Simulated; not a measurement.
```sh
dft run in.yaml --threads 4 --pin off --events-out ev --progress --plain --max-ram 9574MiB
```

```yaml
crystal:
  periodic: [false, false, false]
  atoms:
    - {symbol: Si, position_ang: [-0.639861, -0.216513, 0.093557]}
    - {symbol: Cl, position_ang: [0.727796, -2.108553, -0.254560]}
    - {symbol: H, position_ang: [-1.786754, -1.155674, 0.083268]}
    - {symbol: H, position_ang: [-1.429113, 1.075142, -0.134378]}
    - {symbol: C, position_ang: [0.281552, 0.247808, 1.648774]}
    - {symbol: H, position_ang: [1.179328, -0.156718, -1.583257]}
    - {symbol: N, position_ang: [0.241546, 0.242118, -1.595274]}
    - {symbol: H, position_ang: [0.544545, -0.635668, 2.229040]}
    - {symbol: H, position_ang: [-0.314577, 0.938639, 2.249129]}
    - {symbol: H, position_ang: [1.215436, 0.754350, 1.384512]}
    - {symbol: H, position_ang: [0.240281, 1.242221, -1.775412]}
    - {symbol: H, position_ang: [-0.260178, -0.227051, -2.345398]}
basis:
  gaussian: {orbitals: def2-TZVPP}
hamiltonian: {xc: {name: PBE-QIDH}}
```

The geometry was computed by an optimisation with PBE0-D4/def2-TZVP.

Describe the molecule in this file.

It has 12 atoms: 1 carbon, 8 hydrogen, 1 chlorine, 1 nitrogen and 1 silicon (CH8ClNSi). The point group is C1. Coordination, clear cases only: 1 C tetrahedral; 1 N tetrahedral.

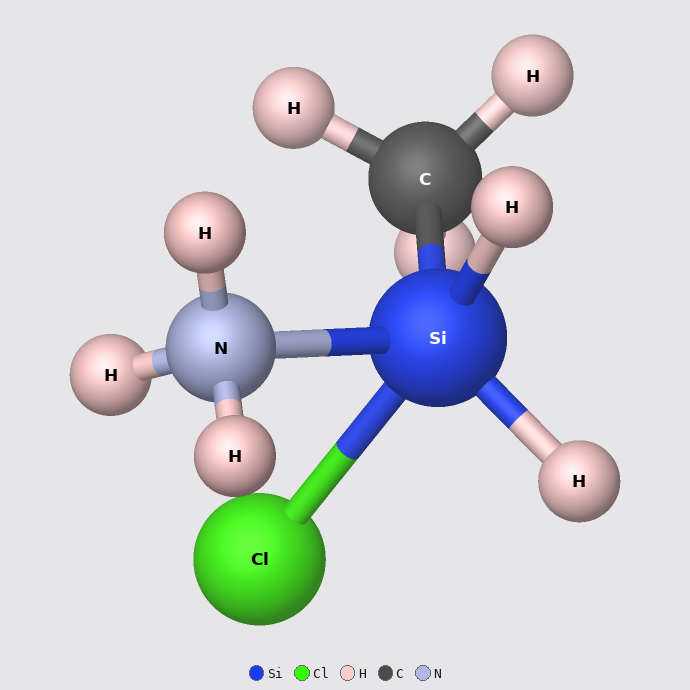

The calculation behind this (12 atoms in its input) took 6.5 s (wall time) on 4 threads of Arm Neoverse V1. The host was shared with other jobs. The program was a development build.
